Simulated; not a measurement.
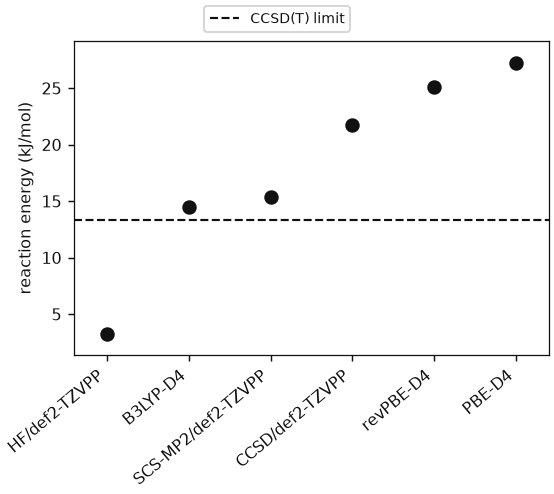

Electronic reaction energy of BH₃Se (B[SeH]) + SnH₄Se ([SeH][SnH3]) → SnH₄Se₂ ([SeH][SnH2][SeH]) + BH₃ (B) (SMILES in brackets) at several levels (functionals in def2-TZVPP unless a basis is named), isolated molecules at PBE0-D4 triple-zeta geometries, minima by their frequencies, no zero-point or thermal terms. The line is frozen-core CCSD(T) at the basis limit (MP2 extrapolated from triple and quadruple zeta, plus CCSD(T) less MP2 in a smaller set). The distance of SCS-MP2/def2-TZVPP and CCSD/def2-TZVPP to the limit includes basis error. Core potentials past Kr. The limit lies 10.7 kJ/mol from CCSD(T)/def2-TZVPP, so the line itself is uncertain by a part of that.

What do zero-point energy and temperature add?

Zero-point change −3.3 kJ/mol; at 298.15 K and 1 bar the CCSD(T) limit plus thermal terms gives an enthalpy of reaction of 14.6 and a free energy of 13.6 kJ/mol (harmonic PBE0-D4 modes, ideal gas).

Give the values.

```
             level  kJ/mol  less CCSD(T) limit
     HF/def2-TZVPP     3.3               −10.0
          B3LYP-D4    14.5                 1.1
SCS-MP2/def2-TZVPP    15.4                 2.1
   CCSD/def2-TZVPP    21.8                 8.4
         revPBE-D4    25.1                11.8
            PBE-D4    27.2                13.9
     CCSD(T) limit    13.3                 0.0
```

Known limits of this run: no scalar relativity up to krypton; outer-core shells are correlated without core-valence functions, which makes the correlated values less sure; spin-orbit coupling is left out, and with Sn it can shift these values.
